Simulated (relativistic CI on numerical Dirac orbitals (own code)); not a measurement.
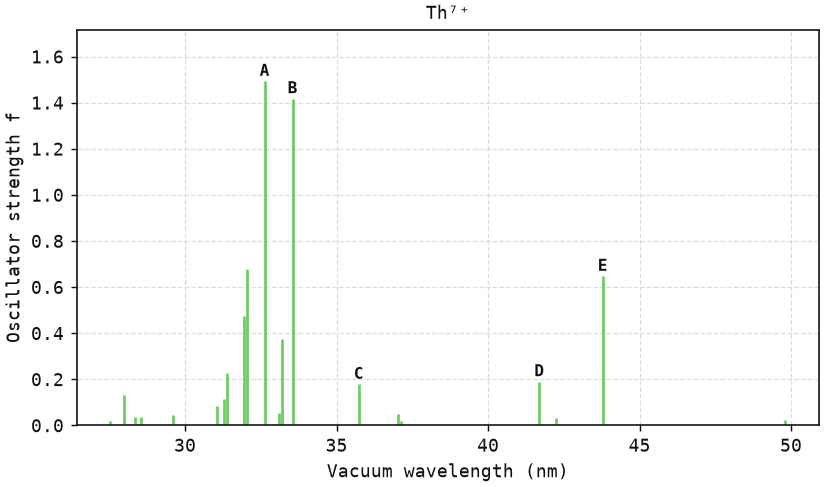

The plot shows absorption lines from the lowest level (oscillator strengths f) for Th⁷⁺. Method of calculation: Dirac CI, KLI exchange-only orbitals, Breit term, model QED, unscaled Slater integrals.

Levels without a good LS label are named by their open jj subshells in square brackets.

Question: Assign the lettered lines.

Answer: A: 6s² 6p² 6d [6p₁/₂ 6p₃/₂ 6d₃/₂] J = 3/2 ← 6s² 6p³ [6p₃/₂] J = 3/2, 32.63 nm, f = 1.5; B: 6s² 6p² 6d J = 5/2 (even, mixed, level 48) ← 6s² 6p³ [6p₃/₂] J = 3/2, 33.55 nm, f = 1.4; C: 6s² 6p² 7s [7s] J = 1/2 ← 6s² 6p³ [6p₃/₂] J = 3/2, 35.74 nm, f = 0.18; D: 6s 6p⁴ [6s (6p₃/₂)²] J = 3/2 ← 6s² 6p³ [6p₃/₂] J = 3/2, 41.69 nm, f = 0.19; E: 6s² 6p² 6d [6d₅/₂] J = 5/2 ← 6s² 6p³ [6p₃/₂] J = 3/2, 43.79 nm, f = 0.65. The strongest, A, lies in the extreme ultraviolet region.

Caveat: configurations can be misplaced by up to about 7 % of their energy; low levels that differ in the count of f electrons can be misplaced by several ten thousand cm⁻¹; only a limited list of configurations is included, so lower levels can be missing; only lines among the lowest 200 of 2367 levels are drawn, so those from 6s 6p³ 5f, 6s² 6p 5f 6d, 6s 6p³ 6d and 6s² 6p² 6f are incomplete.

The calculation behind this needed 3.5 s on one thread of Intel Xeon Platinum 8375C (Ice Lake). The host was shared with other jobs, which can slow a run.
